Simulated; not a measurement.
# Zr₂CO₂ MXene monolayer: electron bands

Zr₂CO₂ MXene monolayer; a = 3.291 Å in the plane. These bands were calculated with the PBE functional (a plane-wave cutoff of 420 eV and 18 × 18 × 1 k-points). Zero is the top of the valence band.

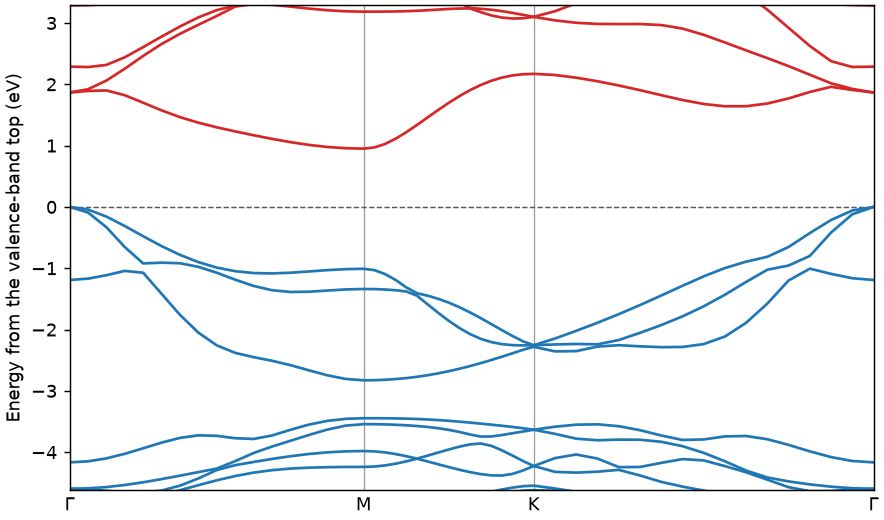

## Exercises

1. Where on the path is the highest filled state?
2. Where is the bottom of the conduction band?
3. Is the gap on this path direct, and how large is it?

## Answers

1. At Γ.
2. At M.
3. Indirect, 0.95 eV; the smallest vertical gap is 1.87 eV.

Gaps from PBE tend to fall short of measured ones, often by a third or more.

Measured cost: 20 s on 2 threads of Arm Neoverse V1, shared host (SCF, bands and DOS, PBE-D3(BJ), Zr2CO2, 5 atoms, k-mesh 18×18×1, cutoff 420 eV).
